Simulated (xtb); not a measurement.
# BCl2F (SMILES FB(Cl)Cl): GFN0-xTB

Aim: the energy change on altering one bond length of BCl2F at GFN0-xTB, from 2 runs. 

The results are computed with xtb 6.7.1.

11 further runs of the same task are left out: 11 set aside as unsound or not needed.

**1. Starting point**

The species is BCl2F (4 atoms), meant as a singlet with charge 0. SMILES: `FB(Cl)Cl`. Geometry: relaxed at GFN2-xTB.

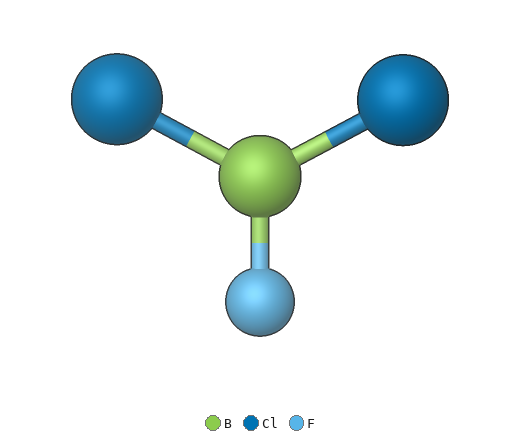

The structure, seen from a chosen angle (boron green, chlorine blue, fluorine blue).

**2. Energy and forces at GFN0-xTB**

The input, .CHRG:

```
0
```

The input, .UHF:

```
0
```

The input, coord:

```
$coord
     -0.071582825601     -0.119449588338     -0.000907068540  b
      3.158809498141     -0.277109438915      0.025983734214  cl
     -1.727644314917      2.659090321745     -0.032106446857  cl
     -1.359582357623     -2.262531294492      0.007029781184  f
$end
```

Run with:

```sh
$ xtb coord --gfn0 --grad > run.log 2> xtb.err
```

Output:

```text
* xtb version 6.7.1
[...]
[WARNING] Please study the warnings concerning your input carefully
-1- prog_main_parseArguments: The use of '--gfn0' is discouraged, please use '--gfn 0' next time
########################################################################
[...]
          :  # basis functions                  28          :
[...]
          :  # electrons                        24          :
[...]
 Zeroth order Hamiltonian       ...        0 min,  0.000 sec ( 14.487%)
[...]
         ::                     SUMMARY                     ::
         :::::::::::::::::::::::::::::::::::::::::::::::::::::
         :: total energy             -13.881229839073 Eh    ::
         :: gradient norm              0.044054828524 Eh/a0 ::
         :: HOMO-LUMO gap              5.828763620738 eV    ::
         ::.................................................::
         :: H0 energy                -13.905390853208 Eh    ::
         :: repulsion energy           0.051153484550 Eh    ::
         :: electrostat energy        -0.016879195701 Eh    ::
         :: -> Gsolv                   0.000000000000 Eh    ::
         ::    -> Gsasa                0.000000000000 Eh    ::
         ::    -> Gshift               0.000000000000 Eh    ::
         :: dispersion energy         -0.000931566679 Eh    ::
         :: short-range corr.         -0.009181708035 Eh    ::
         :: add. restraining           0.000000000000 Eh    ::
         :: total charge               0.000000000000 e     ::
         :::::::::::::::::::::::::::::::::::::::::::::::::::::
[...]
        12        2.0000           -0.4368031             -11.8860 (HOMO)
        13                         -0.2226000              -6.0573 (LUMO)
[...]
     #   Z          covCN         q      C6AA      α(0)
     1   5 b        2.369     0.232    36.247    10.754
     2  17 cl       0.901    -0.037    98.366    15.161
     3  17 cl       0.901    -0.037    98.366    15.161
     4   9 f        0.750    -0.158    10.866     3.798
[...]
     #   Z sym  total        # sym  WBO       # sym  WBO       # sym  WBO
 ---------------------------------------------------------------------------
     1   5 b    2.781 --     4 f    0.935     2 cl   0.923     3 cl   0.923
     2  17 cl   1.002 --     1 b    0.923
     3  17 cl   1.002 --     1 b    0.923
     4   9 f    1.002 --     1 b    0.935
 ---------------------------------------------------------------------------
[...]
          | TOTAL ENERGY              -13.881229839073 Eh   |
          | GRADIENT NORM               0.044054828524 Eh/α |
          | HOMO-LUMO GAP               5.828763620738 eV   |
           -------------------------------------------------
[...]
```

Standard error:

```text
normal termination of xtb
```

It took 0.025 s on 1 thread of Intel Xeon 6975P-C (Granite Rapids), shared host.

**3. The distorted shape at the same level**

.CHRG is that of step 2.

.UHF is that of step 2.

The input, coord:

```
$coord angs
     0.1666070     0.2770330    -0.0017400  B
     1.8760570     0.1936030     0.0124900  Cl
    -0.7097430     1.7473730    -0.0182500  Cl
    -0.7194600    -1.1972800     0.0037200  F
$end
```

Run with:

```sh
$ xtb coord --json --gfn0 --grad > run.log
```

Output:

```text
* xtb version 6.7.1
[...]
[WARNING] Please study the warnings concerning your input carefully
-1- prog_main_parseArguments: The use of '--gfn0' is discouraged, please use '--gfn 0' next time
########################################################################
[...]
          :  # basis functions                  28          :
[...]
          :  # electrons                        24          :
[...]
 Zeroth order Hamiltonian       ...        0 min,  0.000 sec ( 15.495%)
[...]
         ::                     SUMMARY                     ::
         :::::::::::::::::::::::::::::::::::::::::::::::::::::
         :: total energy             -13.838665213961 Eh    ::
         :: gradient norm              0.048492203367 Eh/a0 ::
         :: HOMO-LUMO gap              5.545047825705 eV    ::
         ::.................................................::
         :: H0 energy                -13.844517970712 Eh    ::
         :: repulsion energy           0.025138434244 Eh    ::
         :: electrostat energy        -0.018080261971 Eh    ::
         :: -> Gsolv                   0.000000000000 Eh    ::
         ::    -> Gsasa                0.000000000000 Eh    ::
         ::    -> Gshift               0.000000000000 Eh    ::
         :: dispersion energy         -0.000954060094 Eh    ::
         :: short-range corr.         -0.000251355428 Eh    ::
         :: add. restraining           0.000000000000 Eh    ::
         :: total charge              -0.000000000000 e     ::
         :::::::::::::::::::::::::::::::::::::::::::::::::::::
[...]
        12        2.0000           -0.4417221             -12.0199 (HOMO)
        13                         -0.2379453              -6.4748 (LUMO)
[...]
     #   Z          covCN         q      C6AA      α(0)
     1   5 B        2.237     0.226    42.189    12.365
     2  17 Cl       0.887    -0.037    98.355    15.160
     3  17 Cl       0.887    -0.037    98.355    15.160
     4   9 F        0.590    -0.153    10.850     3.799
[...]
     #   Z sym  total        # sym  WBO       # sym  WBO       # sym  WBO
 ---------------------------------------------------------------------------
     1   5 B    2.567 --     2 Cl   1.044     3 Cl   1.043     4 F    0.480
     2  17 Cl   1.119 --     1 B    1.044
     3  17 Cl   1.119 --     1 B    1.043
     4   9 F    0.530 --     1 B    0.480
 ---------------------------------------------------------------------------
[...]
          | TOTAL ENERGY              -13.838665213961 Eh   |
          | GRADIENT NORM               0.048492203367 Eh/α |
          | HOMO-LUMO GAP               5.545047825705 eV   |
           -------------------------------------------------
[...]
```

Standard error:

```text
normal termination of xtb
```

Wall time 0.025 s (1 thread of Intel Xeon 6975P-C (Granite Rapids), shared host).

**4. Outcome**

At GFN0-xTB:

| quantity | value |
| --- | --- |
| first shape: total energy | -13.88123 Eh |
| first shape: dipole moment | 0.20 D |
| first shape: HOMO energy | -11.89 eV |
| first shape: LUMO energy | -6.06 eV |
| first shape: HOMO–LUMO gap | 5.83 eV |
| first shape: dispersion energy | -2.45 kJ/mol |
| first shape: largest force on an atom | 1.686 eV/Å |
| first shape: mean polarisability (D4 model) | 44.9 bohr³ |
| distorted shape: total energy | -13.83867 Eh |
| distorted shape: dipole moment | 3.87 D |
| distorted shape: HOMO energy | -12.02 eV |
| distorted shape: LUMO energy | -6.47 eV |
| distorted shape: HOMO–LUMO gap | 5.55 eV |
| distorted shape: dispersion energy | -2.50 kJ/mol |
| distorted shape: largest force on an atom | 1.822 eV/Å |
| distorted shape: mean polarisability (D4 model) | 46.5 bohr³ |
| energy change with the B1–F4 bond stretched from 1.323 to 1.720 Å | 1.158 eV |

What this shows: With the B1–F4 bond stretched from 1.323 to 1.720 Å the energy rises by 1.16 eV (112 kJ/mol). The first shape isn't relaxed at this level, so the change isn't measured from a minimum. The largest force (first shape) is 1.69 eV/Å: the shape isn't a stationary point for this species at this level.
